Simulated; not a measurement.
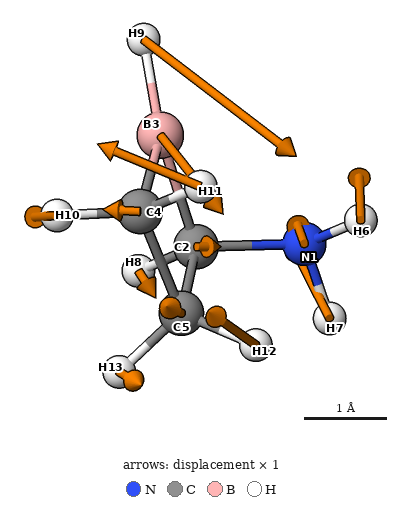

This is a relaxation of C₃H₈BN (coarse preliminary run). The starting structure is drawn; orange arrows show the displacements, at their true length. The two geometries are superimposed by the best rigid fit.

The picture is a ball-and-stick view, seen from a free direction.

The start comes from a force field.

The calculation used an electronic-structure code, RKS PBE-D4/def2-SVP.

The input:
```yaml
crystal:
  periodic: [false, false, false]
  atoms:
    - {symbol: N, position_ang: [-1.801800, -0.223800, -0.001300]}
    - {symbol: C, position_ang: [-0.504700, -0.459900, 0.482600]}
    - {symbol: B, position_ang: [0.176100, 0.867300, 1.056200]}
    - {symbol: C, position_ang: [1.323200, 0.625700, -0.138500]}
    - {symbol: C, position_ang: [0.525300, -0.620100, -0.633600]}
    - {symbol: H, position_ang: [-1.823300, 0.595700, -0.735800]}
    - {symbol: H, position_ang: [-2.174900, -1.039800, -0.483400]}
    - {symbol: H, position_ang: [-0.455300, -1.279100, 1.206600]}
    - {symbol: H, position_ang: [0.050000, 1.655200, 1.990200]}
    - {symbol: H, position_ang: [2.272800, 0.391900, 0.264200]}
    - {symbol: H, position_ang: [1.218000, 1.443300, -0.854700]}
    - {symbol: H, position_ang: [0.132000, -0.481400, -1.626000]}
    - {symbol: H, position_ang: [1.083000, -1.509600, -0.511700]}
basis:
  gaussian: {orbitals: def2-SVP}
hamiltonian: {xc: pbe, dispersion: d4}
relax: {f_tol: 0.03, max_steps: 200}
```

Launched with:
```bash
dft run in.yaml --threads 4 --pin off --events-out ev --progress --plain --max-ram 10444MiB
```

Q: Atoms of which element are displaced furthest, and by how much?

A: Hydrogen: up to 2.68 Å, against 1.36 Å for boron.

Q: What did the optimiser do to the structure, and how much energy did it gain?

A: The largest move after the best rigid fit is that of H9, 2.68 Å. By element the largest moves are H 2.68 Å, B 1.36 Å, C 0.97 Å, N 0.81 Å. Among the contacts that change: C2–C5 1.527 → 2.663 Å, B3–C5 2.278 → 1.666 Å, C4–C5 1.560 → 1.463 Å, C2–B3 1.598 → 1.507 Å. Bonds break: C2–C5 (1.53 → 2.66 Å). Bond angles that change, for instance: C2–B3–C4 85.2° → 114.2°, B3–C4–C5 89.5° → 64.0°, C2–B3–H9 139.6° → 119.6°. Among other motions, torsion angles change about B3–C4 by about 90°. After 34 accepted moves (39 points after the start) the energy has fallen by 1.544 eV. Largest force component: 2.7 eV/Å at the start, 0.026 eV/Å at the end. The line search rejected the trial steps at points 7, 15, 25, 31, 35 of the run, counted from 0. The run took 46 s on 4 threads of Arm Neoverse V1 (shared host).
